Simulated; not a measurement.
# SrTiO3 (001), TiO2 faces on Al(100): work function and capacitance

Aim: how a film of SrTiO3 (001), TiO2 faces changes the work function of Al(100), and how thick it looks to a field.

Program: an electronic-structure code. Level of theory: plane-wave DFT, PBE-D3(BJ), built-in PAW. Results are calculated unless marked as measured.

**1. Starting point**

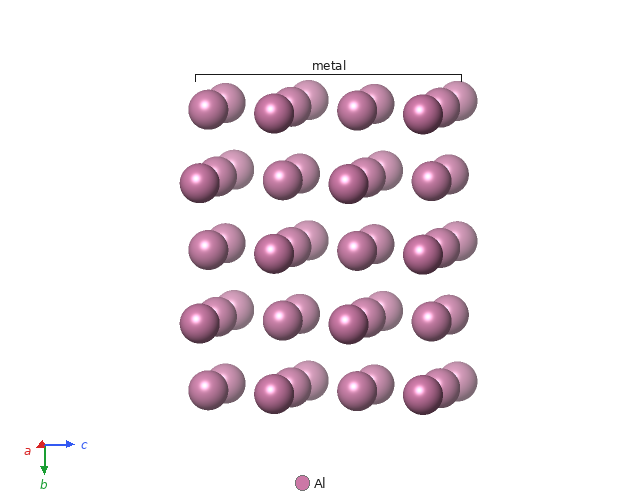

The cell as given, from the side, with the c axis across the page (aluminium pink). 2×2×1 cells are drawn. Some periodic images of atoms are drawn too.

The cell holds 8 atoms: 8 Al. Cell: a = 3.905 Å, b = 3.905 Å, c = 24.255 Å, α = 90.0°, β = 90.0°, γ = 90.0°. Vacuum lies along c.

**2. The bare metal**

The metal alone, strained to the film's lattice, gives the work function from which the change is counted. The dipole correction removes the false field that a one-sided slab makes across the periodic vacuum, so each face gets a flat vacuum level of its own.

Contents of input.yaml:

```yaml
crystal:
  lattice:
    - [3.905, 0.0, 0.0]
    - [0.0, 3.905, 0.0]
    - [0.0, 0.0, 24.2548006161]
  atoms:
    - { symbol: Al, position: [0.0, 0.5, 0.3710605642] }
    - { symbol: Al, position: [0.5, 0.0, 0.3710605642] }
    - { symbol: Al, position: [0.0, 0.0, 0.4570201881] }
    - { symbol: Al, position: [0.5, 0.5, 0.4570201881] }
    - { symbol: Al, position: [0.0, 0.5, 0.5429798119] }
    - { symbol: Al, position: [0.5, 0.0, 0.5429798119] }
    - { symbol: Al, position: [0.0, 0.0, 0.6289394358] }
    - { symbol: Al, position: [0.5, 0.5, 0.6289394358] }
kpoints:
  mp_grid: { grid: [10, 10, 1] }
hamiltonian:
  xc: pbe
  dispersion: d3bj
scf:
  occupations: { method: fermi_dirac, width: 0.1 }
  convergence: { dr2_threshold: 1.0e-09 }
efield:
  axis: 3
  dipole_correction: true
  ramp_position: 0.97
  ramp_width: 0.06
relax:
  f_tol: 0.01
  max_steps: 90
  constraints: [{ sites: [0, 1, 2, 3] }]
output:
  write_potential: true
  write_density: true
  volumetric_format: npy
```

Command:

```console
$ dft run input.yaml --threads 4 --pin off --max-ram 8192MiB --backend cpu --events-out ev --progress --plain --runs-dir out
```

Numbers of over 12 decimals in the logs are rounded to 6 here.

Log:

```text
Engine: dft, x86_64-unknown-linux-gnu
Pseudopotentials: kind: paw
Pseudopotential: Al, paw, valence charge 3, recommended cutoff 420 eV (normal), Al.paw
Functional definition: PBE
  parameter kappa = 0.804
  parameter beta = 0.066725
  exchange = pbe_x(kappa = kappa, mu = beta*pi^2/3)
  correlation = pbe_c(beta = beta)
Crystal: 8 atoms, lattice volume = 369.862 Å³
Basis set: ecut = 420 eV, 7297 PW (Γ), exchange–correlation on 54×54×360 points (8 copies of the dense FFT grid, shifted against one another)
Bands: 20, of which v1, the nominal top of the filled ones, is band 12 counted from 1 (11 counted from 0)
Symmetry: 16 space group operations
k-points: 21 of 100
Non-local potential: Al, projectors of the file, l = 0: 2, l = 1: 2, l = 2: 1
PAW form: soft (Blöchl's): semilocal exchange-correlation on the pseudo side does not see the compensation charge
PAW one-centre angular grid: Al, 110 points (default); XC on 64 Gauss nodes
Initial density: superposition of atomic densities (neutral atoms: chi_scale 0, normalization atom), corrected by the library's trained network
Initial wavefunctions: pseudopotential atomic-orbital guess
Functional: x = pbe(κ = 0.804, μ = 0.219515), c = pbe(β = 0.066725)
SCF iter   1: F=—  HF=-4300.269575 eV  |F-HF|=—  |Δ(HF+E_count)|=         —  Δρ=8.94e-4  dr2=1.86e-2  ethr=1.77e-3  p=0.000 e·Å  D=4.38e-14 V/Å  ΔV_dip=-0.00 eV  dr2_dipole=5.37e-7  V_vac-E_F(+/−)=4.19/4.19 eV  ⟨swp⟩=9.3  Hψ=3007  notcnv=0
efield: sawtooth ramp at fractional position 0.9700 (set: `efield.ramp_position`, or a place that a band, a saddle search or an elastic batch's reference lends), width 0.0600; the density the first Hamiltonian is built on has a dipole p = 0.000 e·Å; the dipole correction subtracts the counter field D = 4.38e-14 V/Å, which shifts the + side's vacuum level by -0.00 eV against the − side's; the planar-averaged density in the ramp window peaks in size at 3.2e-6 e/Å³
preconditioner: auto → LDOS  [metal: Δε(μ)=0.077 eV  Ē_g=6.281 eV  σ=0.100 eV  W_gap=0.19  n_scr=32 (ndim 8)  ℏωp=9.5 eV  f_vac=0.535  D(μ)=3.72/eV (n_scr^D=10)  β→1.0]
SCF iter   2: F=—  HF=-4300.269797 eV  |F-HF|=—  |Δ(HF+E_count)|=   2.21e-4  Δρ=2.55e-4  dr2=3.80e-4  ethr=7.74e-5  p=0.000 e·Å  D=2.30e-6 V/Å  ΔV_dip=-0.00 eV  dr2_dipole=4.32e-7  V_vac-E_F(+/−)=4.24/4.24 eV  ⟨swp⟩=2.6  Hψ=767  notcnv=0
SCF iter   3: F=—  HF=-4300.269952 eV  |F-HF|=—  |Δ(HF+E_count)|=   1.55e-4  Δρ=8.80e-5  dr2=1.34e-4  ethr=1.58e-6  p=-0.000 e·Å  D=-7.75e-6 V/Å  ΔV_dip=0.00 eV  dr2_dipole=6.76e-9  V_vac-E_F(+/−)=4.25/4.25 eV  ⟨swp⟩=2.2  Hψ=748  notcnv=0
SCF iter   4: F=—  HF=-4300.269944 eV  |F-HF|=—  |Δ(HF+E_count)|=   8.08e-6  Δρ=1.94e-5  dr2=2.35e-6  ethr=5.59e-7  p=0.000 e·Å  D=1.98e-6 V/Å  ΔV_dip=-0.00 eV  dr2_dipole=2.86e-10  V_vac-E_F(+/−)=4.24/4.24 eV  ⟨swp⟩=2.5  Hψ=653  notcnv=0
SCF iter   5: F=—  HF=-4300.270006 eV  |F-HF|=—  |Δ(HF+E_count)|=   6.19e-5  Δρ=3.88e-6  dr2=1.04e-7  ethr=9.78e-9  p=0.000 e·Å  D=2.00e-7 V/Å  ΔV_dip=-0.00 eV  dr2_dipole=2.52e-17  V_vac-E_F(+/−)=4.24/4.24 eV  ⟨swp⟩=2.7  Hψ=827  notcnv=0
SCF iter   6: F=—  HF=-4300.270006 eV  |F-HF|=—  |Δ(HF+E_count)|=   1.76e-7  Δρ=5.69e-7  dr2=3.57e-9  ethr=4.35e-10  p=0.000 e·Å  D=5.98e-8 V/Å  ΔV_dip=-0.00 eV  dr2_dipole=1.81e-14  V_vac-E_F(+/−)=4.24/4.24 eV  ⟨swp⟩=2.6  Hψ=736  notcnv=0
SCF iter   7: F=-4300.270006 eV  HF=-4300.270006 eV  |F-HF|=8.91e-11  |Δ(HF+E_count)|=   4.71e-9  Δρ=7.47e-8  dr2=5.47e-11  ethr=4.17e-12  p=0.000 e·Å  D=2.56e-8 V/Å  ΔV_dip=-0.00 eV  dr2_dipole=4.40e-13  V_vac-E_F(+/−)=4.24/4.24 eV  ⟨swp⟩=9.0  Hψ=2545  notcnv=0
SCF 1 converged in 7 iterations: F = -4300.270006 eV  dr2 = 5.47e-11
  greatest PAW one-centre occupation: 0.476 electrons in one spin orbital (limit 2), on the Al atom at site 7 (counted from 0), in its partial waves of l = 0
relax step   1: F+E_penalty+E_count = -4300.27000605 eV  Δ(F+E_penalty+E_count) = +0.000e0 eV  max|allowed force component| = 4.159e-2 eV/Å  Δτ_max = 0.0000 Å  (7 SCF iters, accepted)
Initial density: handed on by an earlier stage of this run
Initial wavefunctions: those handed on with the density
iter 1 solved again at ethr=5.35e-5 eV; its pass at ethr=3.10e-3 eV (dr2=1.28e-2 eV) is discarded
SCF iter   1: F=—  HF=-4300.272378 eV  |F-HF|=—  |Δ(HF+E_count)|=         —  Δρ=5.60e-4  dr2=1.29e-2  ethr=5.35e-5  p=0.000 e·Å  D=1.99e-8 V/Å  ΔV_dip=-0.00 eV  dr2_dipole=1.08e-3  V_vac-E_F(+/−)=4.25/4.25 eV  ⟨swp⟩=2.3  Hψ=1682  notcnv=0
efield: sawtooth ramp at fractional position 0.9700 (set: `efield.ramp_position`, or a place that a band, a saddle search or an elastic batch's reference lends), width 0.0600; the density the first Hamiltonian is built on has a dipole p = 0.000 e·Å; the dipole correction subtracts the counter field D = 1.99e-8 V/Å, which shifts the + side's vacuum level by -0.00 eV against the − side's; the planar-averaged density in the ramp window peaks in size at 1.8e-7 e/Å³
preconditioner: auto → LDOS  [metal: Δε(μ)=0.132 eV  Ē_g=6.291 eV  σ=0.100 eV  W_gap=0.32  n_scr=32 (ndim 8)  ℏωp=9.5 eV  f_vac=0.538  D(μ)=3.63/eV (n_scr^D=10)  β→1.0]
SCF iter   2: F=—  HF=-4300.271098 eV  |F-HF|=—  |Δ(HF+E_count)|=   1.28e-3  Δρ=1.47e-4  dr2=4.32e-4  ethr=5.35e-5  p=0.000 e·Å  D=7.66e-5 V/Å  ΔV_dip=-0.00 eV  dr2_dipole=1.11e-4  V_vac-E_F(+/−)=4.24/4.24 eV  ⟨swp⟩=1.1  Hψ=429  notcnv=0
SCF iter   3: F=—  HF=-4300.271167 eV  |F-HF|=—  |Δ(HF+E_count)|=   6.94e-5  Δρ=3.96e-5  dr2=2.07e-5  ethr=1.80e-6  p=-0.000 e·Å  D=-6.85e-5 V/Å  ΔV_dip=0.00 eV  dr2_dipole=1.32e-6  V_vac-E_F(+/−)=4.25/4.25 eV  ⟨swp⟩=2.4  Hψ=620  notcnv=0
SCF iter   4: F=—  HF=-4300.271168 eV  |F-HF|=—  |Δ(HF+E_count)|=   1.34e-6  Δρ=1.09e-5  dr2=2.14e-6  ethr=8.62e-8  p=-0.000 e·Å  D=-5.32e-5 V/Å  ΔV_dip=0.00 eV  dr2_dipole=1.19e-8  V_vac-E_F(+/−)=4.25/4.25 eV  ⟨swp⟩=2.3  Hψ=670  notcnv=0
SCF iter   5: F=—  HF=-4300.271218 eV  |F-HF|=—  |Δ(HF+E_count)|=   4.91e-5  Δρ=3.21e-6  dr2=1.50e-7  ethr=8.91e-9  p=-0.000 e·Å  D=-9.40e-5 V/Å  ΔV_dip=0.00 eV  dr2_dipole=4.56e-10  V_vac-E_F(+/−)=4.25/4.25 eV  ⟨swp⟩=2.3  Hψ=664  notcnv=0
SCF iter   6: F=—  HF=-4300.271218 eV  |F-HF|=—  |Δ(HF+E_count)|=   1.14e-7  Δρ=8.50e-7  dr2=1.23e-8  ethr=6.26e-10  p=-0.000 e·Å  D=-9.81e-5 V/Å  ΔV_dip=0.00 eV  dr2_dipole=2.05e-10  V_vac-E_F(+/−)=4.25/4.25 eV  ⟨swp⟩=2.2  Hψ=660  notcnv=0
SCF iter   7: F=-4300.271218 eV  HF=-4300.271218 eV  |F-HF|=1.22e-9  |Δ(HF+E_count)|=   1.18e-8  Δρ=1.40e-7  dr2=1.74e-10  ethr=4.17e-12  p=-0.000 e·Å  D=-9.87e-5 V/Å  ΔV_dip=0.00 eV  dr2_dipole=1.09e-11  V_vac-E_F(+/−)=4.25/4.25 eV  ⟨swp⟩=7.1  Hψ=2714  notcnv=0
SCF 2 converged in 7 iterations: F = -4300.271218 eV  dr2 = 1.74e-10
  greatest PAW one-centre occupation: 0.476 electrons in one spin orbital (limit 2), on the Al atom at site 1 (counted from 0), in its partial waves of l = 0
relax step   2: F+E_penalty+E_count = -4300.27121776 eV  Δ(F+E_penalty+E_count) = -1.212e-3 eV  max|allowed force component| = 8.130e-3 eV/Å  Δτ_max = 0.0305 Å  (7 SCF iters, accepted)
NSCF: frozen V_eff on 21 k-points
the band table was solved once a step of the walk had ended and its energy, with any forces and stress, was formed, with the checks that follow a solve (3020 applications of the Hamiltonian). They found nothing against the state; the energy, forces and stress were not computed again (output.eigenvalues in the input reference)
SCF converged after 7 iterations
Free energy (F): -4300.271218 eV
Harris-Foulkes:  -4300.271218 eV  (|F-HF|=1.22e-9)
Internal energy: -4300.151255 eV  (E = F + TS)
E sigma→0 (E₀):  -4300.211237 eV
Entropy (-TS):   -0.119962 eV (-14.995 meV/atom)
Fermi energy:    0.108144 eV
Dipole field:    D = -0.000102 V/Å  (p = -0.000208 e·Å, saw-weighted, corrected)
Work function:   Φ+ = 4.2497 eV   Φ− = 4.2473 eV
Levels:          The Fermi level and band energies are counted from a zero that moves with the ramp; work functions are not
--- Per-component energies (eV) ---
  E_band       = -97.014976
  E_kinetic    = 177.802013
  E_local      = -5901.277017  (includes V_loc(G=0)·N_el)
  E_nonlocal   = 84.828856
  E_hartree    = 2899.239459
  E_xc         = -314.647528
  E_vxc        = -227.194448  (∫ρ·V_xc dr)
  E_paw        = -3739.066575  (= ΣΔE_a)
  E_vpaw       = -29.653882  (= ΣTr[D̂ρ^β])
  E_aug_tail   = -0.000017  (compensation charges beyond the density's cutoff)
  E_efield     = 0.000000  (sawtooth field / dipole correction)
  E_vefield    = -0.000034  (∫n·V_field dr)
  E_ewald      = 2495.004202
  E_disp       = -2.034649  (pairwise vdW)
  E_smearing   = -0.119962  (= −TS)
  E_closure    = 0.000000  (closes the sum)
  Σ components = -4300.271218   (vs F -4300.271218, Δ=0.00e0)
--- Forces (eV/Å), atoms counted from 1 ---
  atom   1  Al     0.00000000     0.00000000     0.01244354
  atom   2  Al     0.00000000     0.00000000     0.01244354
  atom   3  Al    -0.00000000    -0.00000000    -0.02457133
  atom   4  Al    -0.00000000     0.00000000    -0.02457133
  atom   5  Al     0.00000000     0.00000000     0.00813001
  atom   6  Al     0.00000000    -0.00000000     0.00813001
  atom   7  Al    -0.00000000     0.00000000     0.00399942
  atom   8  Al    -0.00000000     0.00000000     0.00399942
  max |Σ_I F_I| component: 3.27e-6 eV/Å
--- Band table (eV; the first three rows and the last of 21) ---
  k-point 0: bands = [... 8 lower, -0.9040, -0.6172, -0.6115, 0.7850, 0.7913, 0.9805, 0.9805, 1.0871, ... 4 higher]
  k-point 1: bands = [... 8 lower, -0.8162, -0.4928, -0.0834, 0.6028, 1.0261, 1.0681, 1.1761, 1.9636, ... 4 higher]
  k-point 2: bands = [... 8 lower, -1.5163, -0.5525, -0.2407, 1.1592, 1.2613, 1.3311, 1.4385, 2.7211, ... 4 higher]
  k-point 20: bands = [... 8 lower, -2.7625, -2.7625, -2.7605, -2.7605, -0.0164, -0.0164, -0.0147, -0.0147, ... 4 higher]
--- Relaxed structure (2 steps of the walk, 2 accepted, 0 SCFs on fresh bases) ---
  F+E_penalty+E_count = -4300.27121776 eV   max|allowed force component| = 8.130e-3 eV/Å
  atoms:
    - { symbol: Al, position: [0.0, 0.500000, 0.3710605642] }
    - { symbol: Al, position: [0.500000, 0.0, 0.3710605642] }
    - { symbol: Al, position: [0.0, 0.0, 0.4570201881] }
    - { symbol: Al, position: [0.500000, 0.500000, 0.4570201881] }
    - { symbol: Al, position: [0, 0.500000, 0.541972] }
    - { symbol: Al, position: [0.500000, 0.0, 0.541972] }
    - { symbol: Al, position: [0, 0, 0.627683] }
    - { symbol: Al, position: [0.500000, 0.500000, 0.627683] }
```

Run time: 14 s. Hardware: 4 threads of Intel Xeon at 2.50GHz (Skylake/Cascade Lake), shared host; peak memory 0.65 GiB; 51 s of CPU time.

Relaxation path:

| step | energy less that of the first step (eV) | largest force component (eV/Å) |
| --- | --- | --- |
| 1 | 0.0000 | 0.0416 |
| 2 | -0.0012 | 0.0081 |

The run keeps the 16 symmetry operations that it works with, so distortions that break them were not tested.

The atoms that moved most (Å):

```
atom     dx     dy      dz  length
 Al7  0.000  0.000  -0.030   0.030
 Al8  0.000  0.000  -0.030   0.030
 Al5  0.000  0.000  -0.024   0.024
 Al6  0.000  0.000  -0.024   0.024
```

This step gave:

- energy at zero smearing: -4300.2112 eV
- work function, upper face: 4.250 eV
- dipole along the normal: -2.08e-4 e·Å

Running mean over 2.085 and then 3.905 Å of the planar mean; the ramp of the sawtooth is left out. The electron's electrostatic potential energy less the Fermi level by z:

```csv
z (Å),electron's electrostatic potential energy less the Fermi level (eV)
3,4.25
4,4.24
5,4.17
6,3.53
7,1.73
8,-0.553
9,-2.79
10,-4.40
11,-4.87
12,-4.91
13,-4.90
14,-4.61
15,-3.26
16,-1.07
17,1.23
18,3.22
19,4.12
20,4.24
21,4.25
```

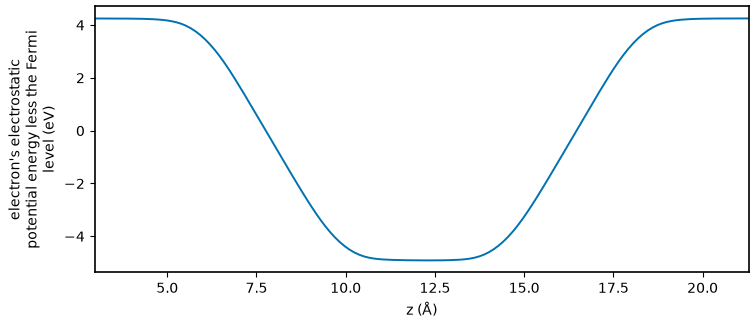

Electron's electrostatic potential energy less the Fermi level, plotted against z.

The relaxation took 2 steps and lowered the energy by 0.0012 eV; the largest force on the free atoms ends at 0.0081 eV/Å.

The work function of the upper face is 4.25 eV.

(Part 1 of 5 ends here.)

[Logs are printed without paths, hosts, clocks, repeated set-up lines and the standing remarks that a program may print on its own settings, such as how far it seeks lower states.]

[Hosts, paths, dates, database ids (printed as entryN), source tags and the programs' standing remarks are cut or masked in the printed files.]

[Maps of the electrostatic potential energy from the program leave out the sawtooth potential of an applied field or a dipole correction, so their vacuum need not be flat; planar profiles and work functions include it.]
